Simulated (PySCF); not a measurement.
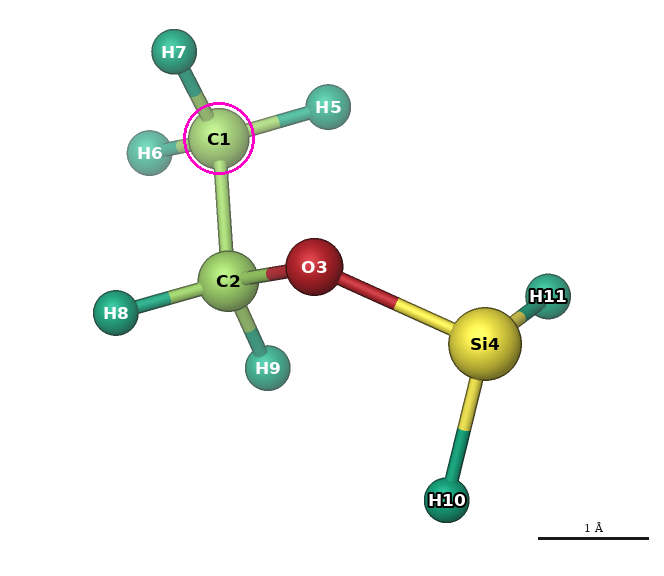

Orthographic view. Depth is shown by fading: the farther an atom, the more it takes the colour of the background. State: charge −1, singlet. Geometry: an image of a reaction path computed with GFN2-xTB, not a minimum.

Name the neighbours of the circled atom.

The circled atom is C1; it is bonded to C2, H5, H6, H7.

Of C2 and O3, which is nearer the viewer?

O3; the bond to C2 points away from the viewer, so it looks shorter than its 1.36 Å.

Which atom is farthest from the viewer?

H6, 1.6 Å behind the mean position.

What is the shortest path along bonds from the circled atom to H11?

C1–C2–O3–Si4–H11, 4 bonds; through space the two are 3.39 Å apart.

Run time: the PBE0/pcSseg-1 NMR shielding run behind this (11 atoms in its input) took 6.6 s on one thread of Intel Xeon Platinum 8488C, with a peak memory of 0.53 GiB. The host was shared, so the time is rough.
